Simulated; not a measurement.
## Si2H7Cl: molecular dynamics (part 1 of 3)

The run: molecular dynamics of Si2H7Cl. Method and program: RKS PBE0-D4/def2-SVP.

It belongs to a series of runs on one base structure; here: dynamics from the highest image of the converged band.

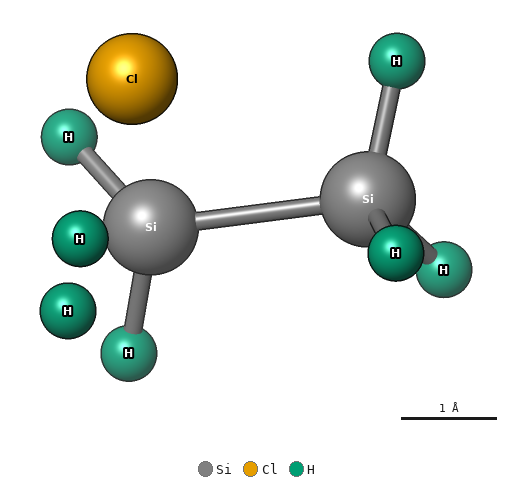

Fig. 1: The starting structure (ball-and-stick view, seen at a tilt).

## Key numbers

| quantity | value |
| --- | --- |
| outcome | finished |
| mean temperature over the second half | 1429 K |
| trajectory | 200 steps, 100 fs |
| ensemble | nve |
| temperature in the input | 300.0 K |
| time step | 0.5 fs |
| potential energy (last step) | −28371.5413 eV |
| mean-field energy (last step) | −28371.3968 eV |
| largest force (length of the vector) (last step) | 1.625 eV/Å |
| hardware | 2 threads of AMD EPYC (Zen 5), 16 GiB of memory available, shared host |
| wall time | 2 min (CPU time 3.7 min) |
| peak memory | 0.2 GiB |

## Remarks

So short a trajectory is not equilibrated.

## Input
```yaml
crystal:
  periodic: [false, false, false]
  atoms:
    - { symbol: Si, position_ang: [-0.917294, 0.021276, -0.201834] }
    - { symbol: Cl, position_ang: [0.731455, -0.261296, -2.113985] }
    - { symbol: H, position_ang: [-1.781414, -0.978498, -0.8789] }
    - { symbol: H, position_ang: [-1.88107, 0.846695, 0.619669] }
    - { symbol: Si, position_ang: [0.956035, -0.502371, 1.088739] }
    - { symbol: H, position_ang: [-0.278536, 1.107947, -1.535346] }
    - { symbol: H, position_ang: [-0.861472, 1.554902, -1.038226] }
    - { symbol: H, position_ang: [0.594297, -0.553045, 2.540798] }
    - { symbol: H, position_ang: [1.484868, -1.820869, 0.643785] }
    - { symbol: H, position_ang: [1.95323, 0.58526, 0.875297] }
basis:
  gaussian: { orbitals: def2-SVP }
hamiltonian:
  xc: pbe0
  dispersion: d4
md:
  timestep: 0.5
  n_steps: 200
  ensemble: nve
  temperature: 300.0
  initial_velocities: maxwell_boltzmann
  seed: 6764
```

Launched with:
```bash
dft run input.yaml --threads 2 --pin off --max-ram 3072MiB --backend cpu --events-out ev --progress --plain --runs-dir out
```

## Log
```
Engine: dft, x86_64-unknown-linux-gnu
Functional definition: PBE0
  parameter a = 0.25
  parameter kappa = 0.804
  parameter beta = 0.06672455060314922
  exchange = (1 - a)*pbe_x(kappa = kappa, mu = beta*pi^2/3) + a*exact_x
  correlation = pbe_c(beta = beta)
908 factors; integrals over basis functions are off by at most 2.9e-4 eV
mean field evaluation 1: about -28369.5862 eV, gradient 1.3e1 eV
mean field evaluation 2: about -28369.5141 eV, gradient 1.4e1 eV
mean field evaluation 4: about -28370.1360 eV, gradient 3.2e-1 eV
mean field evaluation 8: about -28370.1361 eV, gradient 1.6e-2 eV
mean field -28370.13613080 eV, -1042.5832728378 hartree, gradient 4.0e-5 eV, S^2 0.000000; 0 other end points of the search recorded, 0 dependent functions left out
the calculation of the forces begins
reference -28370.13615700 eV, -1042.5832738008 hartree; 26, 26 occupied and 63, 63 virtual orbitals, 908 factors
md step     0: t =     0.00 fs  T =   300.0 K  F+E_penalty+E_count = -28370.33058248 eV  E_kin = 0.310224 eV  conserved = -28370.02035848 eV  (23 SCF iters)
these checks for a lower state are left out or cut short: starts, cluster_reference, orbital_swaps, neighbouring_geometries, increment
908 factors; integrals over basis functions are off by at most 2.9e-4 eV
mean field evaluation 16: about -28370.1303 eV, gradient 2.6e-3 eV
mean field -28370.13005093 eV, -1042.5830494067 hartree, gradient 4.9e-5 eV, S^2 0.000000; 0 other end points of the search recorded, 0 dependent functions left out
the calculation of the forces begins
reference -28370.13007712 eV, -1042.5830503692 hartree; 26, 26 occupied and 63, 63 virtual orbitals, 908 factors
md step     1: t =     0.50 fs  T =   294.3 K  F+E_penalty+E_count = -28370.32467094 eV  E_kin = 0.304328 eV  conserved = -28370.02034250 eV  (23 SCF iters)
[... from here on the SCF iterations and repeated set-up lines of each step are left out, up to the last step ...]
md step     2: t =     1.00 fs  T =   277.7 K  F+E_penalty+E_count = -28370.30740804 eV  E_kin = 0.287197 eV  conserved = -28370.02021091 eV  (23 SCF iters)
md step     3: t =     1.50 fs  T =   252.5 K  F+E_penalty+E_count = -28370.28103495 eV  E_kin = 0.261057 eV  conserved = -28370.01997805 eV  (23 SCF iters)
md step     4: t =     2.00 fs  T =   222.1 K  F+E_penalty+E_count = -28370.24935151 eV  E_kin = 0.229668 eV  conserved = -28370.01968347 eV  (23 SCF iters)
md step     5: t =     2.50 fs  T =   191.2 K  F+E_penalty+E_count = -28370.21708636 eV  E_kin = 0.197701 eV  conserved = -28370.01938501 eV  (23 SCF iters)
md step     6: t =     3.00 fs  T =   164.2 K  F+E_penalty+E_count = -28370.18898787 eV  E_kin = 0.169841 eV  conserved = -28370.01914644 eV  (22 SCF iters)
md step     7: t =     3.50 fs  T =   144.9 K  F+E_penalty+E_count = -28370.16883138 eV  E_kin = 0.149810 eV  conserved = -28370.01902105 eV  (22 SCF iters)
md step     8: t =     4.00 fs  T =   135.0 K  F+E_penalty+E_count = -28370.15860837 eV  E_kin = 0.139576 eV  conserved = -28370.01903246 eV  (22 SCF iters)
md step     9: t =     4.50 fs  T =   134.4 K  F+E_penalty+E_count = -28370.15815384 eV  E_kin = 0.138984 eV  conserved = -28370.01916967 eV  (22 SCF iters)
md step    10: t =     5.00 fs  T =   141.1 K  F+E_penalty+E_count = -28370.16531530 eV  E_kin = 0.145925 eV  conserved = -28370.01939066 eV  (21 SCF iters)
md step    11: t =     5.50 fs  T =   151.8 K  F+E_penalty+E_count = -28370.17659510 eV  E_kin = 0.156957 eV  conserved = -28370.01963784 eV  (22 SCF iters)
md step    12: t =     6.00 fs  T =   162.6 K  F+E_penalty+E_count = -28370.18804199 eV  E_kin = 0.168186 eV  conserved = -28370.01985573 eV  (23 SCF iters)
md step    13: t =     6.50 fs  T =   170.3 K  F+E_penalty+E_count = -28370.19612604 eV  E_kin = 0.176123 eV  conserved = -28370.02000293 eV  (23 SCF iters)
md step    14: t =     7.00 fs  T =   172.5 K  F+E_penalty+E_count = -28370.19839646 eV  E_kin = 0.178337 eV  conserved = -28370.02005913 eV  (23 SCF iters)
md step    15: t =     7.50 fs  T =   168.1 K  F+E_penalty+E_count = -28370.19382490 eV  E_kin = 0.173801 eV  conserved = -28370.02002440 eV  (23 SCF iters)
md step    16: t =     8.00 fs  T =   157.6 K  F+E_penalty+E_count = -28370.18283821 eV  E_kin = 0.162926 eV  conserved = -28370.01991173 eV  (22 SCF iters)
md step    17: t =     8.50 fs  T =   142.5 K  F+E_penalty+E_count = -28370.16711500 eV  E_kin = 0.147369 eV  conserved = -28370.01974566 eV  (23 SCF iters)
md step    18: t =     9.00 fs  T =   125.4 K  F+E_penalty+E_count = -28370.14921370 eV  E_kin = 0.129659 eV  conserved = -28370.01955424 eV  (23 SCF iters)
md step    19: t =     9.50 fs  T =   109.0 K  F+E_penalty+E_count = -28370.13212473 eV  E_kin = 0.112759 eV  conserved = -28370.01936600 eV  (23 SCF iters)
md step    20: t =    10.00 fs  T =    96.3 K  F+E_penalty+E_count = -28370.11881295 eV  E_kin = 0.099607 eV  conserved = -28370.01920549 eV  (24 SCF iters)
md step    21: t =    10.50 fs  T =    89.7 K  F+E_penalty+E_count = -28370.11181535 eV  E_kin = 0.092724 eV  conserved = -28370.01909160 eV  (22 SCF iters)
md step    22: t =    11.00 fs  T =    90.8 K  F+E_penalty+E_count = -28370.11293390 eV  E_kin = 0.093899 eV  conserved = -28370.01903533 eV  (22 SCF iters)
md step    23: t =    11.50 fs  T =   100.6 K  F+E_penalty+E_count = -28370.12304789 eV  E_kin = 0.104007 eV  conserved = -28370.01904058 eV  (22 SCF iters)
md step    24: t =    12.00 fs  T =   118.9 K  F+E_penalty+E_count = -28370.14204390 eV  E_kin = 0.122940 eV  conserved = -28370.01910422 eV  (23 SCF iters)
md step    25: t =    12.50 fs  T =   144.7 K  F+E_penalty+E_count = -28370.16886017 eV  E_kin = 0.149642 eV  conserved = -28370.01921777 eV  (23 SCF iters)
md step    26: t =    13.00 fs  T =   176.3 K  F+E_penalty+E_count = -28370.20163380 eV  E_kin = 0.182269 eV  conserved = -28370.01936526 eV  (23 SCF iters)
md step    27: t =    13.50 fs  T =   211.2 K  F+E_penalty+E_count = -28370.23795445 eV  E_kin = 0.218428 eV  conserved = -28370.01952603 eV  (23 SCF iters)
md step    28: t =    14.00 fs  T =   247.1 K  F+E_penalty+E_count = -28370.27520594 eV  E_kin = 0.255532 eV  conserved = -28370.01967424 eV  (22 SCF iters)
md step    29: t =    14.50 fs  T =   281.6 K  F+E_penalty+E_count = -28370.31097884 eV  E_kin = 0.291194 eV  conserved = -28370.01978507 eV  (23 SCF iters)
md step    30: t =    15.00 fs  T =   313.0 K  F+E_penalty+E_count = -28370.34349212 eV  E_kin = 0.323658 eV  conserved = -28370.01983459 eV  (23 SCF iters)
md step    31: t =    15.50 fs  T =   340.6 K  F+E_penalty+E_count = -28370.37196983 eV  E_kin = 0.352163 eV  conserved = -28370.01980730 eV  (22 SCF iters)
md step    32: t =    16.00 fs  T =   364.8 K  F+E_penalty+E_count = -28370.39688359 eV  E_kin = 0.377182 eV  conserved = -28370.01970153 eV  (21 SCF iters)
md step    33: t =    16.50 fs  T =   387.2 K  F+E_penalty+E_count = -28370.41998033 eV  E_kin = 0.400443 eV  conserved = -28370.01953701 eV  (23 SCF iters, 3 dispersion substeps)
md step    34: t =    17.00 fs  T =   410.7 K  F+E_penalty+E_count = -28370.44400674 eV  E_kin = 0.424654 eV  conserved = -28370.01935233 eV  (23 SCF iters, 3 dispersion substeps)
md step    35: t =    17.50 fs  T =   438.0 K  F+E_penalty+E_count = -28370.47210047 eV  E_kin = 0.452890 eV  conserved = -28370.01921034 eV  (22 SCF iters, 3 dispersion substeps)
md step    36: t =    18.00 fs  T =   471.6 K  F+E_penalty+E_count = -28370.50685879 eV  E_kin = 0.487673 eV  conserved = -28370.01918575 eV  (22 SCF iters, 3 dispersion substeps)
md step    37: t =    18.50 fs  T =   512.4 K  F+E_penalty+E_count = -28370.54924436 eV  E_kin = 0.529899 eV  conserved = -28370.01934534 eV  (21 SCF iters, 3 dispersion substeps)
md step    38: t =    19.00 fs  T =   558.9 K  F+E_penalty+E_count = -28370.59763550 eV  E_kin = 0.577919 eV  conserved = -28370.01971618 eV  (21 SCF iters, 3 dispersion substeps)
md step    39: t =    19.50 fs  T =   606.6 K  F+E_penalty+E_count = -28370.64750171 eV  E_kin = 0.627255 eV  conserved = -28370.02024657 eV  (22 SCF iters, 3 dispersion substeps)
md step    40: t =    20.00 fs  T =   649.4 K  F+E_penalty+E_count = -28370.69226380 eV  E_kin = 0.671488 eV  conserved = -28370.02077616 eV  (21 SCF iters, 3 dispersion substeps)
md step    41: t =    20.50 fs  T =   681.4 K  F+E_penalty+E_count = -28370.72568885 eV  E_kin = 0.704627 eV  conserved = -28370.02106202 eV  (21 SCF iters, 3 dispersion substeps)
md step    42: t =    21.00 fs  T =   700.6 K  F+E_penalty+E_count = -28370.74535891 eV  E_kin = 0.724461 eV  conserved = -28370.02089808 eV  (22 SCF iters, 3 dispersion substeps)
md step    43: t =    21.50 fs  T =   710.9 K  F+E_penalty+E_count = -28370.75539858 eV  E_kin = 0.735088 eV  conserved = -28370.02031045 eV  (21 SCF iters, 3 dispersion substeps)
md step    44: t =    22.00 fs  T =   721.5 K  F+E_penalty+E_count = -28370.76571946 eV  E_kin = 0.746059 eV  conserved = -28370.01966048 eV  (21 SCF iters, 3 dispersion substeps)
md step    45: t =    22.50 fs  T =   741.8 K  F+E_penalty+E_count = -28370.78654749 eV  E_kin = 0.767096 eV  conserved = -28370.01945150 eV  (21 SCF iters, 3 dispersion substeps)
md step    46: t =    23.00 fs  T =   774.9 K  F+E_penalty+E_count = -28370.82121951 eV  E_kin = 0.801324 eV  conserved = -28370.01989575 eV  (21 SCF iters, 3 dispersion substeps)
md step    47: t =    23.50 fs  T =   814.7 K  F+E_penalty+E_count = -28370.86321493 eV  E_kin = 0.842505 eV  conserved = -28370.02071008 eV  (21 SCF iters, 3 dispersion substeps)
md step    48: t =    24.00 fs  T =   850.0 K  F+E_penalty+E_count = -28370.90029580 eV  E_kin = 0.878931 eV  conserved = -28370.02136433 eV  (22 SCF iters, 3 dispersion substeps)
md step    49: t =    24.50 fs  T =   871.0 K  F+E_penalty+E_count = -28370.92224531 eV  E_kin = 0.900734 eV  conserved = -28370.02151111 eV  (22 SCF iters, 3 dispersion substeps)
md step    50: t =    25.00 fs  T =   875.2 K  F+E_penalty+E_count = -28370.92619319 eV  E_kin = 0.905039 eV  conserved = -28370.02115458 eV  (22 SCF iters, 3 dispersion substeps)
md step    51: t =    25.50 fs  T =   866.8 K  F+E_penalty+E_count = -28370.91686807 eV  E_kin = 0.896337 eV  conserved = -28370.02053089 eV  (22 SCF iters, 3 dispersion substeps)
md step    52: t =    26.00 fs  T =   854.3 K  F+E_penalty+E_count = -28370.90329303 eV  E_kin = 0.883388 eV  conserved = -28370.01990481 eV  (22 SCF iters, 3 dispersion substeps)
md step    53: t =    26.50 fs  T =   846.5 K  F+E_penalty+E_count = -28370.89482875 eV  E_kin = 0.875381 eV  conserved = -28370.01944815 eV  (22 SCF iters, 3 dispersion substeps)
md step    54: t =    27.00 fs  T =   850.3 K  F+E_penalty+E_count = -28370.89846275 eV  E_kin = 0.879245 eV  conserved = -28370.01921767 eV  (22 SCF iters, 3 dispersion substeps)
md step    55: t =    27.50 fs  T =   869.0 K  F+E_penalty+E_count = -28370.91779102 eV  E_kin = 0.898601 eV  conserved = -28370.01918961 eV  (22 SCF iters, 3 dispersion substeps)
md step    56: t =    28.00 fs  T =   903.1 K  F+E_penalty+E_count = -28370.95323858 eV  E_kin = 0.933927 eV  conserved = -28370.01931141 eV  (22 SCF iters, 3 dispersion substeps)
md step    57: t =    28.50 fs  T =   950.9 K  F+E_penalty+E_count = -28371.00279264 eV  E_kin = 0.983256 eV  conserved = -28370.01953686 eV  (22 SCF iters, 3 dispersion substeps)
md step    58: t =    29.00 fs  T =  1008.5 K  F+E_penalty+E_count = -28371.06269345 eV  E_kin = 1.042850 eV  conserved = -28370.01984329 eV  (22 SCF iters, 3 dispersion substeps)
md step    59: t =    29.50 fs  T =  1071.1 K  F+E_penalty+E_count = -28371.12782458 eV  E_kin = 1.107595 eV  conserved = -28370.02022915 eV  (21 SCF iters, 3 dispersion substeps)
md step    60: t =    30.00 fs  T =  1132.5 K  F+E_penalty+E_count = -28371.19183826 eV  E_kin = 1.171144 eV  conserved = -28370.02069395 eV  (21 SCF iters, 3 dispersion substeps)
md step    61: t =    30.50 fs  T =  1185.7 K  F+E_penalty+E_count = -28371.24728540 eV  E_kin = 1.226075 eV  conserved = -28370.02121072 eV  (21 SCF iters, 3 dispersion substeps)
md step    62: t =    31.00 fs  T =  1222.8 K  F+E_penalty+E_count = -28371.28617747 eV  E_kin = 1.264485 eV  conserved = -28370.02169206 eV  (21 SCF iters, 3 dispersion substeps)
md step    63: t =    31.50 fs  T =  1237.3 K  F+E_penalty+E_count = -28371.30147773 eV  E_kin = 1.279515 eV  conserved = -28370.02196286 eV  (21 SCF iters, 3 dispersion substeps)
md step    64: t =    32.00 fs  T =  1226.3 K  F+E_penalty+E_count = -28371.28982992 eV  E_kin = 1.268046 eV  conserved = -28370.02178401 eV  (21 SCF iters, 3 dispersion substeps)
md step    65: t =    32.50 fs  T =  1193.4 K  F+E_penalty+E_count = -28371.25503817 eV  E_kin = 1.234055 eV  conserved = -28370.02098350 eV  (21 SCF iters, 3 dispersion substeps)
md step    66: t =    33.00 fs  T =  1151.4 K  F+E_penalty+E_count = -28371.21029108 eV  E_kin = 1.190617 eV  conserved = -28370.01967409 eV  (21 SCF iters, 3 dispersion substeps)
md step    67: t =    33.50 fs  T =  1119.5 K  F+E_penalty+E_count = -28371.17600960 eV  E_kin = 1.157629 eV  conserved = -28370.01838033 eV  (21 SCF iters, 3 dispersion substeps)
md step    68: t =    34.00 fs  T =  1116.0 K  F+E_penalty+E_count = -28371.17182780 eV  E_kin = 1.154022 eV  conserved = -28370.01780581 eV  (21 SCF iters, 3 dispersion substeps)
md step    69: t =    34.50 fs  T =  1148.9 K  F+E_penalty+E_count = -28371.20631640 eV  E_kin = 1.188016 eV  conserved = -28370.01830031 eV  (21 SCF iters, 3 dispersion substeps)
md step    70: t =    35.00 fs  T =  1211.1 K  F+E_penalty+E_count = -28371.27196188 eV  E_kin = 1.252404 eV  conserved = -28370.01955771 eV  (21 SCF iters, 3 dispersion substeps)
md step    71: t =    35.50 fs  T =  1284.9 K  F+E_penalty+E_count = -28371.34956178 eV  E_kin = 1.328660 eV  conserved = -28370.02090137 eV  (21 SCF iters, 3 dispersion substeps)
md step    72: t =    36.00 fs  T =  1350.3 K  F+E_penalty+E_count = -28371.41812125 eV  E_kin = 1.396315 eV  conserved = -28370.02180581 eV  (22 SCF iters, 3 dispersion substeps)
md step    73: t =    36.50 fs  T =  1393.3 K  F+E_penalty+E_count = -28371.46290060 eV  E_kin = 1.440774 eV  conserved = -28370.02212641 eV  (22 SCF iters, 3 dispersion substeps)
md step    74: t =    37.00 fs  T =  1408.1 K  F+E_penalty+E_count = -28371.47804181 eV  E_kin = 1.456060 eV  conserved = -28370.02198213 eV  (22 SCF iters, 3 dispersion substeps)
md step    75: t =    37.50 fs  T =  1396.0 K  F+E_penalty+E_count = -28371.46511849 eV  E_kin = 1.443561 eV  conserved = -28370.02155778 eV  (22 SCF iters, 3 dispersion substeps)
md step    76: t =    38.00 fs  T =  1363.0 K  F+E_penalty+E_count = -28371.43044303 eV  E_kin = 1.409450 eV  conserved = -28370.02099310 eV  (22 SCF iters, 3 dispersion substeps)
md step    77: t =    38.50 fs  T =  1317.6 K  F+E_penalty+E_count = -28371.38285114 eV  E_kin = 1.362483 eV  conserved = -28370.02036804 eV  (22 SCF iters, 3 dispersion substeps)
md step    78: t =    39.00 fs  T =  1269.3 K  F+E_penalty+E_count = -28371.33227254 eV  E_kin = 1.312529 eV  conserved = -28370.01974307 eV  (22 SCF iters, 3 dispersion substeps)
md step    79: t =    39.50 fs  T =  1227.6 K  F+E_penalty+E_count = -28371.28864560 eV  E_kin = 1.269458 eV  conserved = -28370.01918726 eV  (21 SCF iters, 3 dispersion substeps)
md step    80: t =    40.00 fs  T =  1201.0 K  F+E_penalty+E_count = -28371.26072248 eV  E_kin = 1.241929 eV  conserved = -28370.01879372 eV  (21 SCF iters, 3 dispersion substeps)
md step    81: t =    40.50 fs  T =  1195.2 K  F+E_penalty+E_count = -28371.25458755 eV  E_kin = 1.235924 eV  conserved = -28370.01866345 eV  (22 SCF iters, 3 dispersion substeps)
md step    82: t =    41.00 fs  T =  1212.0 K  F+E_penalty+E_count = -28371.27212721 eV  E_kin = 1.253258 eV  conserved = -28370.01886936 eV  (22 SCF iters, 3 dispersion substeps)
md step    83: t =    41.50 fs  T =  1248.0 K  F+E_penalty+E_count = -28371.30997252 eV  E_kin = 1.290552 eV  conserved = -28370.01942029 eV  (22 SCF iters, 3 dispersion substeps)
md step    84: t =    42.00 fs  T =  1295.1 K  F+E_penalty+E_count = -28371.35948481 eV  E_kin = 1.339257 eV  conserved = -28370.02022792 eV  (22 SCF iters, 3 dispersion substeps)
md step    85: t =    42.50 fs  T =  1341.4 K  F+E_penalty+E_count = -28371.40823265 eV  E_kin = 1.387135 eV  conserved = -28370.02109778 eV  (22 SCF iters, 3 dispersion substeps)
md step    86: t =    43.00 fs  T =  1374.5 K  F+E_penalty+E_count = -28371.44309772 eV  E_kin = 1.421354 eV  conserved = -28370.02174322 eV  (22 SCF iters, 3 dispersion substeps)
md step    87: t =    43.50 fs  T =  1385.6 K  F+E_penalty+E_count = -28371.45469820 eV  E_kin = 1.432842 eV  conserved = -28370.02185649 eV  (22 SCF iters, 3 dispersion substeps)
md step    88: t =    44.00 fs  T =  1373.8 K  F+E_penalty+E_count = -28371.44192439 eV  E_kin = 1.420649 eV  conserved = -28370.02127521 eV  (22 SCF iters, 3 dispersion substeps)
md step    89: t =    44.50 fs  T =  1347.9 K  F+E_penalty+E_count = -28371.41406619 eV  E_kin = 1.393875 eV  conserved = -28370.02019102 eV  (22 SCF iters, 3 dispersion substeps)
md step    90: t =    45.00 fs  T =  1323.3 K  F+E_penalty+E_count = -28371.38761516 eV  E_kin = 1.368425 eV  conserved = -28370.01919006 eV  (21 SCF iters, 3 dispersion substeps)
md step    91: t =    45.50 fs  T =  1313.8 K  F+E_penalty+E_count = -28371.37752889 eV  E_kin = 1.358624 eV  conserved = -28370.01890494 eV  (21 SCF iters, 3 dispersion substeps)
md step    92: t =    46.00 fs  T =  1323.5 K  F+E_penalty+E_count = -28371.38808756 eV  E_kin = 1.368593 eV  conserved = -28370.01949466 eV  (21 SCF iters, 3 dispersion substeps)
md step    93: t =    46.50 fs  T =  1344.3 K  F+E_penalty+E_count = -28371.41061193 eV  E_kin = 1.390103 eV  conserved = -28370.02050858 eV  (21 SCF iters, 3 dispersion substeps)
md step    94: t =    47.00 fs  T =  1362.2 K  F+E_penalty+E_count = -28371.42989164 eV  E_kin = 1.408590 eV  conserved = -28370.02130121 eV  (21 SCF iters, 3 dispersion substeps)
md step    95: t =    47.50 fs  T =  1365.6 K  F+E_penalty+E_count = -28371.43361627 eV  E_kin = 1.412105 eV  conserved = -28370.02151097 eV  (22 SCF iters, 3 dispersion substeps)
md step    96: t =    48.00 fs  T =  1350.8 K  F+E_penalty+E_count = -28371.41801001 eV  E_kin = 1.396843 eV  conserved = -28370.02116667 eV  (22 SCF iters, 3 dispersion substeps)
md step    97: t =    48.50 fs  T =  1322.2 K  F+E_penalty+E_count = -28371.38777206 eV  E_kin = 1.367259 eV  conserved = -28370.02051269 eV  (22 SCF iters, 3 dispersion substeps)
md step    98: t =    49.00 fs  T =  1288.9 K  F+E_penalty+E_count = -28371.35261439 eV  E_kin = 1.332804 eV  conserved = -28370.01981042 eV  (22 SCF iters, 3 dispersion substeps)
md step    99: t =    49.50 fs  T =  1261.1 K  F+E_penalty+E_count = -28371.32328495 eV  E_kin = 1.304038 eV  conserved = -28370.01924693 eV  (22 SCF iters, 3 dispersion substeps)
md step   100: t =    50.00 fs  T =  1247.2 K  F+E_penalty+E_count = -28371.30859074 eV  E_kin = 1.289669 eV  conserved = -28370.01892134 eV  (22 SCF iters, 3 dispersion substeps)
md step   101: t =    50.50 fs  T =  1252.2 K  F+E_penalty+E_count = -28371.31372235 eV  E_kin = 1.294856 eV  conserved = -28370.01886589 eV  (22 SCF iters, 3 dispersion substeps)
```
